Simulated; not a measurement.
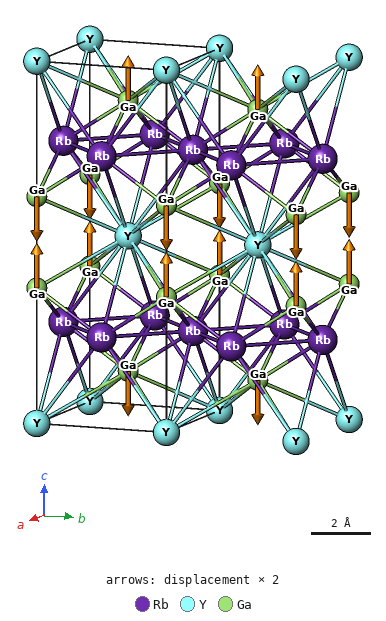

A relaxation of a crystal of Rb2YGa2 (built on the ThCr2Si2 type) (coarse preliminary run). The starting structure is drawn; orange arrows show the displacements (the part carried along by the change of the cell is left out), 2 times their true length.

Style: ball-and-stick. Shown: the conventional cell (2 times the calculation's cell), repeated 1 × 2 × 1 with one cell outlined, slightly off an axis. Lengths and directions refer to the drawn axes.

Case: ThCr2Si2 type (I4/mmm, No. 139).

All numbers below come from an electronic-structure code, DFT PBE, scalar-relativistic, plane waves, PAW. Settings: plane-wave cutoff 420 eV; k-point mesh 6 × 6 × 6; occupations gaussian; smearing width 0.1 eV; no spin polarisation; cell and atoms relaxed; force threshold 0.04 eV/Å; at most 70 steps.

**Atoms of which element are displaced furthest, and by how much?**

Gallium: up to 0.78 Å, against 0.00 Å for yttrium.

**What happened in the run?**

The largest moves relative to the cell, 0.78 Å, are those of Ga atoms. Y and Rb stay in place. The volume changes by +17.7 %, with a = b 4.755 → 4.543 Å (−4.5 %), c 12.476 → 16.082 Å (+28.9 %). Among the contacts that change: Ga–Rb 2.837 → 3.586 Å, Rb–Y 3.922 → 4.618 Å, Ga–Ga 3.144 → 2.492 Å, Ga–Y 3.712 → 3.446 Å. The space group stays I4/mmm (No. 139). After 10 accepted moves (12 points after the start) the energy has fallen by 4.172 eV per cell of the calculation. Largest force component: 4 eV/Å at the start, 0.0059 eV/Å at the end. Pressure: 10.27 GPa at the start and −0.29 GPa at the end. At 2 points the geometry stayed and the basis and grid were re-selected for the new cell (energy shift of 71.9 meV per cell of the calculation at most each time).

Time and hardware: the PBE cell relaxation behind this (5 atoms in its input) took 1.9 min (wall time) on one thread of Arm Neoverse V2, with a peak memory of 0.49 GiB. The command was `dft run input.yaml --threads 1 --pin off --max-ram 2560MiB --backend cpu --events-out ev --progress --plain --runs-dir out`. The host was shared, so the time is rough. The program was a development build.
